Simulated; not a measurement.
```yaml
crystal:
  lattice:
    - [4.77955, 0.00000, 0.00000]
    - [0.00000, 14.49654, 0.00000]
    - [0.00000, 0.00000, 4.77566]
  atoms:
    - { symbol: Cd, position: [0.00000, 0.16803, 0.00000] }
    - { symbol: Cd, position: [0.50000, 0.66803, 0.00000] }
    - { symbol: Cd, position: [0.00000, 0.83197, 0.00000] }
    - { symbol: Cd, position: [0.50000, 0.33197, 0.00000] }
    - { symbol: Cd, position: [0.00000, 0.50000, 0.00000] }
    - { symbol: Cd, position: [0.50000, 0.00000, 0.00000] }
    - { symbol: Cd, position: [0.00000, 0.66626, 0.50000] }
    - { symbol: Cd, position: [0.50000, 0.16626, 0.50000] }
    - { symbol: Cd, position: [0.00000, 0.33374, 0.50000] }
    - { symbol: Cd, position: [0.50000, 0.83374, 0.50000] }
    - { symbol: Hg, position: [0.00000, 0.00000, 0.50000] }
    - { symbol: Hg, position: [0.50000, 0.50000, 0.50000] }
    - { symbol: O, position: [0.00000, 0.82831, 0.50000] }
    - { symbol: O, position: [0.50000, 0.32831, 0.50000] }
    - { symbol: O, position: [0.00000, 0.50000, 0.50000] }
    - { symbol: O, position: [0.50000, 0.00000, 0.50000] }
    - { symbol: O, position: [0.00000, 0.17169, 0.50000] }
    - { symbol: O, position: [0.50000, 0.67169, 0.50000] }
    - { symbol: O, position: [0.00000, 0.33527, 0.00000] }
    - { symbol: O, position: [0.50000, 0.83527, 0.00000] }
    - { symbol: O, position: [0.00000, 0.00000, 0.00000] }
    - { symbol: O, position: [0.50000, 0.50000, 0.00000] }
    - { symbol: O, position: [0.00000, 0.66473, 0.00000] }
    - { symbol: O, position: [0.50000, 0.16473, 0.00000] }
```

Space group Cmmm; a structure generated by program, which may or may not match a known phase.

Computed with DFT PBE, scalar-relativistic, plane waves, PAW.

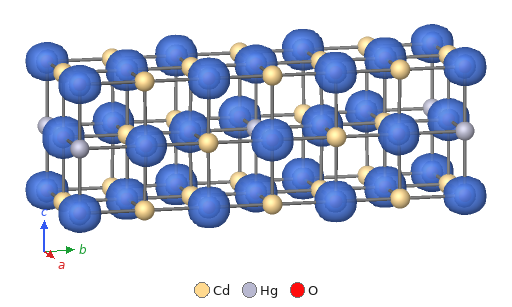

Cd5HgO6. Isosurface of the electron localisation function at 0.75 (blue), seen slightly off an axis. Core shells and regions of very low density are left out. Sticks mark near contacts.

**Describe the localisation domains.**

The ELF exceeds this value in twelve regions wrapped around O (the valence shell of each), counted in one cell of 24 atoms. Regions shared between cells count once.

Values along some short contacts:
Cd–O (2.35 Å): the ELF peaks at about 0.80 in the valence shell of O, 0.6 Å from its nucleus, and drops to about 0.10 between the two atoms: no shared electron pair shows on this line. Hg–O (2.39 Å): the ELF is about 0.15 at the midpoint (no shared electron pair shows on this line).

Run time: the PBE cell relaxation behind this (12 atoms in its input) took 52 s of wall time on 4 threads of Intel Xeon Platinum 8488C (Sapphire Rapids), with a peak memory of 1.5 GiB. The command was `dft run input.yaml --threads 4 --pin off --max-ram 8192MiB --backend cpu --events-out ev --progress --plain --runs-dir out`. The host was shared with other jobs. The program was a development build.
